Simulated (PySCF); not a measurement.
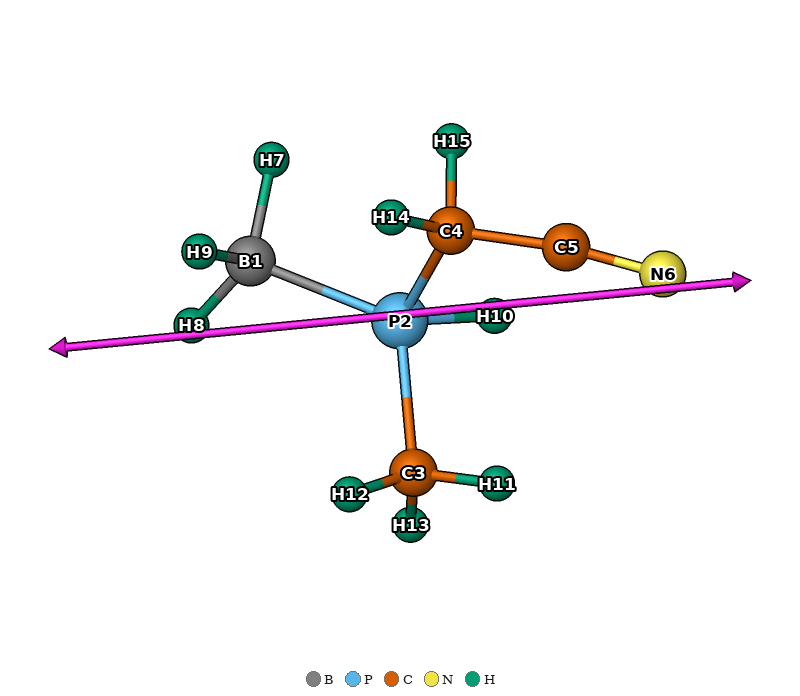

The double arrow shows the direction of the transition dipole to excited singlet state 1 (its length means nothing). Geometry: a distorted geometry made from a computed GFN2-xTB structure, not a minimum. Method: TDDFT CAM-B3LYP/def2-SVPD, vertical, gas phase, core orbitals frozen in the response (PySCF 2.14.0).

How is the transition polarised?

Close to the long direction B1···N6.

Where does the transition lie, and how strong is it?

7.04 eV (176 nm), oscillator strength 0.023, of mixed character, with the largest part HOMO → LUMO (weight 0.40); transition dipole 0.92 D.

The TDDFT CAM-B3LYP/def2-SVPD run behind this (15 atoms in its input) needed 25 s on one thread (processor not recorded).
